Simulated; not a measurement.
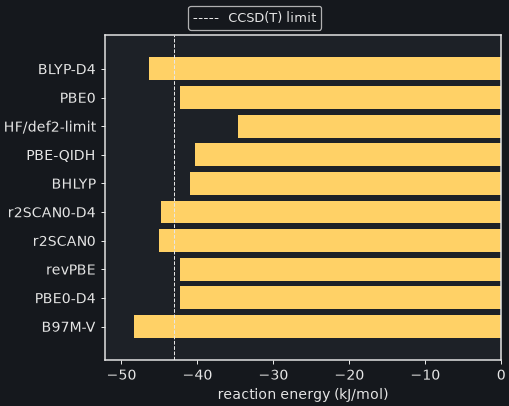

Electronic reaction energy of CH₅BClGaO (B[CH](Cl)[GaH][OH]) + GaH₃ ([GaH3]) → CH₅BClGa (B[CH](Cl)[GaH2]) + GaH₃O ([OH][GaH2]) (SMILES in brackets) at several levels (functionals in def2-TZVPP unless a basis is named), isolated molecules at PBE0-D4 triple-zeta geometries, minima by their frequencies, no zero-point or thermal terms. The line is frozen-core CCSD(T) at the basis limit (MP2 extrapolated from triple and quadruple zeta, plus CCSD(T) less MP2 in a smaller set). PBE-QIDH holds a correlation term that converges slowly with the basis, so part of the distance to the limit is basis error. No dispersion term is added to PBE0, PBE-QIDH, BHLYP, r2SCAN0 and revPBE.

Which level comes closest to the line (CCSD(T) limit), and which misses most?

Closest revPBE (−42.4 kJ/mol) and PBE0 (−42.3 kJ/mol), against −43.0 kJ/mol; farthest HF/def2-limit (−34.6 kJ/mol).

What range do the values span, the line included?

From −48.4 kJ/mol (B97M-V) to −34.6 kJ/mol (HF/def2-limit).

Note: no scalar relativity up to krypton; outer-core shells are correlated without core-valence functions, which makes the correlated values less sure; one conformer of each flexible molecule.
